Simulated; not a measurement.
# Li2O (111) on Zr(0001): work function and capacitance, part 6 of 6

Aim: how a film of Li2O (111) changes the work function of Zr(0001), and how thick it looks to a field.

Plane-wave DFT, LDA, built-in PAW.

So far. Step 16 (Field on, atoms free, 13 atoms, units 3, field 0.1 V/Å): The dipole is 0.249 e·Å. Step 17 (Relaxing in the field, 13 atoms, units 3, field -0.1 …): The dipole is 0.0224 e·Å.

## (18) Work function against thickness

This step: plane-wave DFT, LDA, built-in PAW; work function against the film's thickness.

The runs are now put side by side.

Work function, upper face against units of the film:

```
units of the film  work function, upper face (eV)
             0.00                            4.31
             1.00                            2.36
             2.00                            1.87
             3.00                            1.68
```

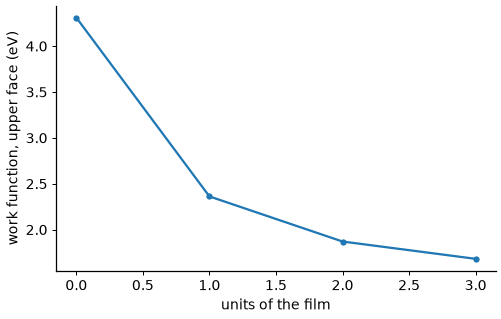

Work function, upper face, plotted against units of the film.

Dipole along the normal against units of the film:

```
units of the film  dipole along the normal (e·Å)
             0.00                        0.00267
             1.00                          0.102
             2.00                          0.127
             3.00                          0.137
```

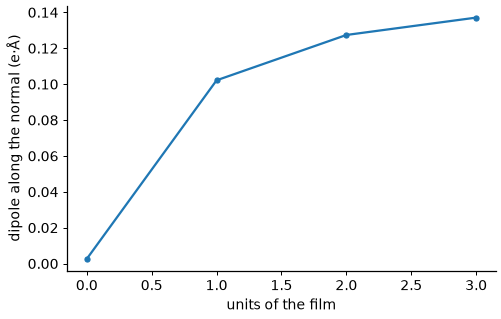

Dipole along the normal against units of the film.

## (19) Varying the input

This step: plane-wave DFT, LDA, built-in PAW.

System of this step: 1 unit of Li2O (111) on Zr(0001). The cell holds 7 atoms: 4 Zr, 2 Li and 1 O. Cell: a = 3.267 Å, b = 3.267 Å, c = 29.527 Å, α = 90.0°, β = 90.0°, γ = 120.0°. Regions: metal, 4 atoms (4 Zr); film, 3 atoms (2 Li and 1 O). Vacuum lies along c.

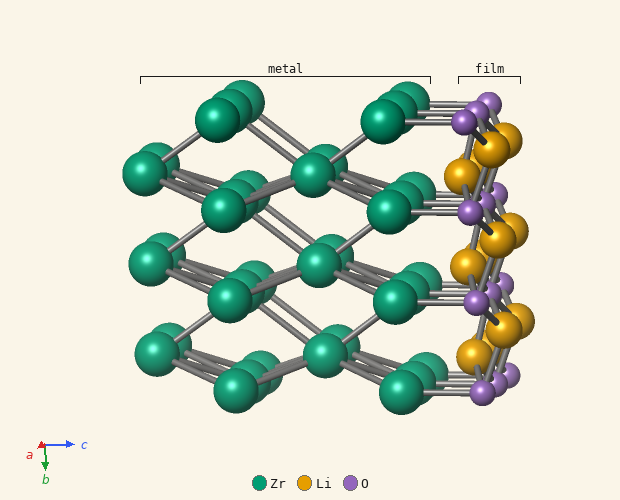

The cell of this step (zirconium teal, lithium orange, oxygen purple). Bonds to atoms that aren't drawn are left out. 2×3×1 cells are drawn. Some periodic images of atoms are drawn too.

An input spoilt on purpose, to show how the run answers: it repeats the earlier run at 0.1 V/Å, 1 unit with scf.occupations from method: fermi_dirac, width: 0.1 removed, and scf.max_iter set to 100.

The input, input.yaml:

```yaml
crystal:
  lattice:
    - [3.2668333279, -2.9e-09, 0.0]
    - [-1.6334166614, 2.8291606533, 0.0]
    - [0.0, 0.0, 29.5272685544]
  atoms:
    - { symbol: Zr, position: [0.3333333333, 0.6666666667, 0.3048029987] }
    - { symbol: Zr, position: [0.0, 0.0, 0.3911456667] }
    - { symbol: Zr, position: [0.3333333333, 0.6666666667, 0.4756774848] }
    - { symbol: Zr, position: [0.0, 0.0, 0.5593224282] }
    - { symbol: Li, position: [0.3333333333, 0.6666666667, 0.6274186976] }
    - { symbol: O, position: [1.0, 0.0, 0.6416703595] }
    - { symbol: Li, position: [0.6666666667, 0.3333333333, 0.6634367271] }
kpoints:
  mp_grid: { grid: [12, 12, 1] }
hamiltonian:
  xc: lda
scf:
  convergence: { dr2_threshold: 1.0e-10 }
  max_iter: 100
efield:
  axis: 3
  dipole_correction: true
  ramp_position: 0.97
  ramp_width: 0.06
  amplitude: 0.1
output:
  write_potential: true
  write_density: true
  volumetric_format: npy
```

Launch:

```console
$ dft run input.yaml --threads 4 --pin off --max-ram 8192MiB --backend cpu --events-out ev --progress --plain --runs-dir out
```

Numbers of over 12 decimals in the logs are rounded to 6 here.

The log of the run:

```text
Error: YAML parse error: `scf.occupations.method` is required: fixed only where the cell keeps a band gap throughout the run, explicit beside scf.occupations.values (under evaluate: without them), else a smearing such as fermi_dirac (scf.occupations.width is optional; its entry in the input reference gives the default)
```

The job ended after 0.02 s (4 threads of Arm Neoverse V1, shared host; peak memory 0.022 GiB).

The input was rejected at the start.

The program's message: “Error: YAML parse error: `scf.occupations.method` is required: fixed only where the cell keeps a band gap throughout the run, explicit beside scf.occupations.values (under evaluate: without them), els …”

The fault put into the input: no occupation method.

## (20) Varying the input

Another changed input: it repeats the earlier run at 0.1 V/Å, 1 unit with efield.dipole_correction from true to false.

input.yaml: that of step 19 with these lines changed.

```diff
@@ -18,7 +18,7 @@
 scf:
+  occupations: { method: fermi_dirac, width: 0.1 }
   convergence: { dr2_threshold: 1.0e-10 }
-  max_iter: 100
 efield:
   axis: 3
-  dipole_correction: true
+  dipole_correction: false
   ramp_position: 0.97
```

The log of the run:

```text
[...]
Crystal: 7 atoms, lattice volume = 272.903 Å³
Basis set: ecut = 420 eV, 5439 PW (Γ)
Bands: 37, of which v1, the nominal top of the filled ones, is band 30 counted from 1 (29 counted from 0)
Symmetry: 6 space group operations
[...]
k-points: 19 of 144 (time reversal used)
[...]
SCF iter   1: F=—  HF=-17270.688003 eV  |F-HF|=—  |Δ(HF+E_count)|=         —  Δρ=2.66e-2  dr2=1.19e2  ethr=1.77e-3  p=0.062 e·Å  V_vac-E_F(+/−)=5.18/2.56 eV  ⟨swp⟩=8.7  Hψ=3329  notcnv=0
[...]
SCF iter  16: F=-17269.299152 eV  HF=-17269.299152 eV  |F-HF|=7.28e-12  |Δ(HF+E_count)|=  4.00e-11  Δρ=4.23e-8  dr2=1.33e-11  ethr=1.00e-12  p=0.406 e·Å  V_vac-E_F(+/−)=4.36/2.28 eV  ⟨swp⟩=2.0  Hψ=1271  notcnv=0
SCF 1 converged in 16 iterations: F = -17269.299152 eV  dr2 = 1.33e-11
[...]
SCF converged after 16 iterations
Free energy (F): -17269.299152 eV
[...]
Internal energy: -17269.056370 eV  (E = F + TS)
E sigma→0 (E₀):  -17269.177761 eV
Entropy (-TS):   -0.242782 eV (-34.683 meV/atom)
Fermi energy:    3.437678 eV
Dipole field:    D = 0.269009 V/Å  (p = 0.405707 e·Å, saw-weighted)
Work function:   not extracted (applied field tilts the vacuum); planar V_es + V_field profile in the machine report
[...]
--- Band table (eV; the first three rows and the last of 19) ---
  k-point 0: bands = [... 26 lower, 3.3291, 3.4048, 4.0210, 4.1395, 4.1395, 4.1828, 4.1828, 4.4051, ... 3 higher]
  k-point 1: bands = [... 26 lower, 3.2918, 3.4977, 3.7144, 3.9254, 3.9892, 4.0736, 4.2693, 4.3280, ... 3 higher]
  k-point 2: bands = [... 26 lower, 2.9893, 3.1896, 3.3654, 3.6028, 3.7567, 3.8630, 4.1373, 4.5211, ... 3 higher]
  k-point 18: bands = [... 26 lower, 2.3394, 2.6939, 2.9034, 3.1966, 3.5312, 3.5799, 3.6345, 3.7197, ... 3 higher]
```

Elapsed: 8.3 s, on 4 threads; peak memory 0.63 GiB; 32 s of CPU time.

```
                     quantity  this run  earlier run  difference
dipole along the normal (e·Å)    0.4057       0.1851        0.22
```

With the dipole correction off, the periodic images add a field of their own to the typed one.

It moves by +0.221 e·Å.

These numbers are not those of the isolated slab.

## (21) Outcome

* work function of the strained metal: 4.31 eV
* work function with 1 unit: 2.36 eV
* work function with 2 units: 1.87 eV
* work function with 3 units: 1.68 eV

In words: The thickest film changes the work function by -2.63 eV, to 1.68 eV; no ε of the film was obtained. The change has not levelled off over these thicknesses. A fall is what compression of the metal's electron tail, or electrons passing from film to metal, would give. In some field runs the program warns of electrons in the vacuum, so the response of those films is left out. Film thickness counts from the metal's top layer to the film's top atom, and the fit includes the thinnest film, which has no interior. The metal is strained by 1.1 % against its tabulated lattice to fit the film, and one registry was run.

[Logs are printed without paths, hosts, clocks, repeated set-up lines and the standing remarks that a program may print on its own settings, such as how far it seeks lower states.]

[Hosts, paths, dates, database ids (printed as entryN), source tags and the programs' standing remarks are cut or masked in the printed files.]

[Maps of the electrostatic potential energy from the program leave out the sawtooth potential of an applied field or a dipole correction, so their vacuum need not be flat; planar profiles and work functions include it.]
